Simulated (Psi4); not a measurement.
# UBLYP/def2-TZVP run of CH4N (methyl amino radical)

Aim: the energy change on altering one bond length of CH4N (methyl amino radical) at UBLYP/def2-TZVP, from 2 runs. 

The results are computed with Psi4 1.11.

1 further run of the same task is left out (set aside as unsound or not needed).

## 1. The molecule

The species is CH4N (6 atoms), meant as a doublet with charge 0. As SMILES, `C[NH]`. Geometry: relaxed at PBE0-D4/def2-TZVP.

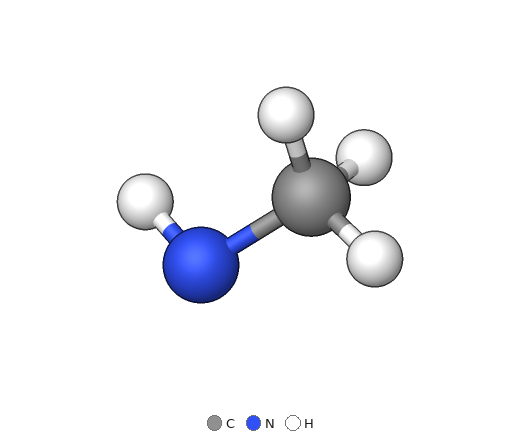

The structure, seen from a chosen angle (carbon grey, nitrogen blue, hydrogen white).

## 2. A single-point energy at UBLYP/def2-TZVP

job.py reads:

```python
import psi4

psi4.set_memory('1600 MB')
psi4.set_num_threads(1)
psi4.core.set_output_file('psi4.out', False)

geom = psi4.geometry("""
0 2
C     -0.12869035    -0.51646215    -0.44843201
N     -0.53706016     0.79954312     1.87536421
H     -0.50512379     0.70581271    -2.09003709
H     -1.34718575    -2.17564169    -0.57390982
H      1.84985290    -1.12835547    -0.64666428
H      0.66820716     2.31510348     1.88349003
units au
symmetry c1
""")

psi4.set_options({
    'basis': 'def2-TZVP',
    'reference': 'uks',
    'puream': True,
    'e_convergence': 1e-09,
    'd_convergence': 1e-08,
    'scf_type': 'pk',
    'dft_radial_points': 99,
    'dft_spherical_points': 590,
    'maxiter': 100,
})

e_tot = psi4.energy("blyp", molecule=geom)
print(f'blyp energy: {e_tot:.10f} Eh')
for k, v in sorted(psi4.core.scalar_variables().items()):
    print(f'{k:45s} {v:18.10f}')
```

Run with:

```
$ python job.py
```

psi4.out, shortened:

```text
[...]
  Running in c1 symmetry.
[...]
  Nuclear repulsion =   36.269361590304371
[...]
  Multiplicity = 2
[...]
  Nalpha       = 9
  Nbeta        = 8
[...]
    Number of basis functions: 86
[...]
   @UKS iter   1:   -94.83882974543225   -1.60231e-01   9.84542e-03 DIIS/ADIIS
[...]
   @UKS iter  12:   -95.18744047154757   -3.59535e-12   3.75736e-09 DIIS
[...]
   @S^2 Observed:                7.528555459E-01
[...]
    Orbital Energies [Eh]
    ---------------------
    Alpha Occupied:
       1A    -14.016882     2A     -9.932039     3A     -0.797987
       4A     -0.587501     5A     -0.422059     6A     -0.394070
       7A     -0.358369     8A     -0.239806     9A     -0.218627
    Alpha Virtual:
      10A      0.013057    11A      0.048941    12A      0.085241
      13A      0.093272    14A      0.121575    15A      0.194162
      16A      0.196997    17A      0.267109    18A      0.322046
      19A      0.343910    20A      0.344064    21A      0.367841
      22A      0.405489    23A      0.426391    24A      0.457241
      25A      0.465191    26A      0.561189    27A      0.630420
[...]
  @UKS Final Energy:   -95.18744047154757
   => Energetics <=
    Nuclear Repulsion Energy =             36.2693615903043707
    One-Electron Energy =                -199.4046579447307863
    Two-Electron Energy =                  81.6994079950029573
    DFT Exchange-Correlation Energy =     -13.7515521121241040
    Empirical Dispersion Energy =           0.0000000000000000
    VV10 Nonlocal Energy =                  0.0000000000000000
    Total Energy =                        -95.1874404715475748
[...]
 Multipole Moments:
 ------------------------------------------------------------------------------------
     Multipole            Electronic (a.u.)      Nuclear  (a.u.)        Total (a.u.)
 ------------------------------------------------------------------------------------
 L = 1.  Multiply by 2.5417464519 to convert [e a0] to [Debye]
 Dipole X            :         -0.4090519            0.8852400            0.4761881
 Dipole Y            :          0.5627192           -0.4528197            0.1098995
 Dipole Z            :          1.3725845           -1.9943435           -0.6217590
 Magnitude           :                                                    0.7908332
[...]
```

Standard output:

```text
blyp energy: -95.1874404715 Eh
CURRENT ENERGY                                    -95.1874404715
CURRENT REFERENCE ENERGY                          -95.1874404715
DD SOLVATION ENERGY                                 0.0000000000
DFT FUNCTIONAL TOTAL ENERGY                       -95.1874404715
DFT TOTAL ENERGY                                  -95.1874404715
DFT VV10 ENERGY                                     0.0000000000
DFT XC ENERGY                                     -13.7515521121
GRID ELECTRONS ALPHA                                9.0000000377
GRID ELECTRONS BETA                                 7.9999999969
GRID ELECTRONS TOTAL                               17.0000000346
NUCLEAR REPULSION ENERGY                           36.2693615903
ONE-ELECTRON ENERGY                              -199.4046579447
PCM POLARIZATION ENERGY                             0.0000000000
PE ENERGY                                           0.0000000000
SCF ITERATION ENERGY                              -95.1874404715
SCF ITERATIONS                                     12.0000000000
SCF TOTAL ENERGY                                  -95.1874404715
TWO-ELECTRON ENERGY                                81.6994079950
XC GRID RADIAL POINTS                              99.0000000000
XC GRID SPHERICAL POINTS                          590.0000000000
XC GRID TOTAL POINTS                           335860.0000000000
```

It took 14 s on 1 thread of Intel Xeon 6975P-C (Granite Rapids), shared host; peak memory 0.73 GiB.

## 3. The distorted shape at the same level

ch4n.xyz reads:

```xyz
6
CH4N
C      0.091263    -0.790750     0.457673
N     -0.124837    -0.094350     1.687373
H     -0.267300     0.373500    -1.106000
H     -0.553537    -1.668750     0.391273
H      1.138263    -1.114550     0.352773
H      0.512963     0.707650     1.691673
```

job.py reads:

```python
import psi4

psi4.set_memory('1600 MB')
psi4.set_num_threads(1)
psi4.core.set_output_file('run.log', False)

with open('ch4n.xyz') as f:
    atoms = ''.join(f.readlines()[2:])
m = psi4.geometry('0 2\n' + atoms + 'symmetry c1\nno_reorient\nno_com')

psi4.set_options({
    'basis': 'def2-TZVP',
    'reference': 'uks',
    'puream': True,
    'e_convergence': 1e-09,
    'd_convergence': 1e-08,
    'scf_type': 'pk',
    'dft_radial_points': 99,
    'dft_spherical_points': 590,
    'maxiter': 100,
})

energy_value, wavefunction = psi4.energy("blyp", molecule=m, return_wfn=True)
print(f'total energy {energy_value:.8f} hartree = {energy_value * 27.211386:.5f} eV')
```

Run with:

```
$ python job.py
```

run.log, shortened:

```text
[...]
  Running in c1 symmetry.
[...]
  Nuclear repulsion =   34.304649237027739
[...]
  Multiplicity = 2
[...]
  Nalpha       = 9
  Nbeta        = 8
[...]
    Number of basis functions: 86
[...]
   @UKS iter   1:   -94.48610254597253    3.35345e-02   1.15752e-02 DIIS/ADIIS
[...]
   @UKS iter  16:   -95.09900945098110   -8.38440e-13   5.20177e-09 DIIS
[...]
   @S^2 Observed:                8.048902910E-01
[...]
    Orbital Energies [Eh]
    ---------------------
    Alpha Occupied:
       1A    -14.035308     2A     -9.977106     3A     -0.800025
       4A     -0.576419     5A     -0.425004     6A     -0.372321
       7A     -0.329206     8A     -0.251399     9A     -0.229803
    Alpha Virtual:
      10A     -0.093229    11A      0.022415    12A      0.052962
      13A      0.088248    14A      0.121969    15A      0.196372
      16A      0.217529    17A      0.232119    18A      0.259854
      19A      0.312974    20A      0.340161    21A      0.350998
      22A      0.356634    23A      0.409684    24A      0.429048
      25A      0.456576    26A      0.544334    27A      0.641125
[...]
  @UKS Final Energy:   -95.09900945098110
   => Energetics <=
    Nuclear Repulsion Energy =             34.3046492370277392
    One-Electron Energy =                -195.3360868009449973
    Two-Electron Energy =                  79.5218822997808843
    DFT Exchange-Correlation Energy =     -13.5894541868447352
    Empirical Dispersion Energy =           0.0000000000000000
    VV10 Nonlocal Energy =                  0.0000000000000000
    Total Energy =                        -95.0990094509811001
[...]
 Multipole Moments:
 ------------------------------------------------------------------------------------
     Multipole            Electronic (a.u.)      Nuclear  (a.u.)        Total (a.u.)
 ------------------------------------------------------------------------------------
 L = 1.  Multiply by 2.5417464519 to convert [e a0] to [Debye]
 Dipole X            :         -0.3983226            0.9526261            0.5543034
 Dipole Y            :         13.3455046          -13.4304725           -0.0849679
 Dipole Z            :        -30.3127186           30.0227744           -0.2899443
 Magnitude           :                                                    0.6312999
[...]
```

On the terminal:

```text
total energy -95.09900945 hartree = -2587.77585 eV
```

It took 17 s on 1 thread of Intel Xeon 6975P-C (Granite Rapids), shared host; peak memory 0.72 GiB.

## 4. Results

Level: UBLYP/def2-TZVP.

```
                                                         quantity         value
                                        first shape: total energy  -95.18744 Eh
                                       first shape: dipole moment        2.01 D
                  first shape: HOMO energy (highest over α and β)      -5.95 eV
                   first shape: LUMO energy (lowest over α and β)      -3.67 eV
                                                first shape: ⟨S²⟩         0.753
                                    distorted shape: total energy  -95.09901 Eh
                                   distorted shape: dipole moment        1.60 D
              distorted shape: HOMO energy (highest over α and β)      -6.24 eV
               distorted shape: LUMO energy (lowest over α and β)      -4.33 eV
                                            distorted shape: ⟨S²⟩         0.805
energy change with the C1–H3 bond stretched from 1.101 to 1.982 Å      2.406 eV
```

**Reading.** With the C1–H3 bond stretched from 1.101 to 1.982 Å the energy rises by 2.41 eV (232 kJ/mol). The first shape isn't relaxed at this level, so the change isn't measured from a minimum.
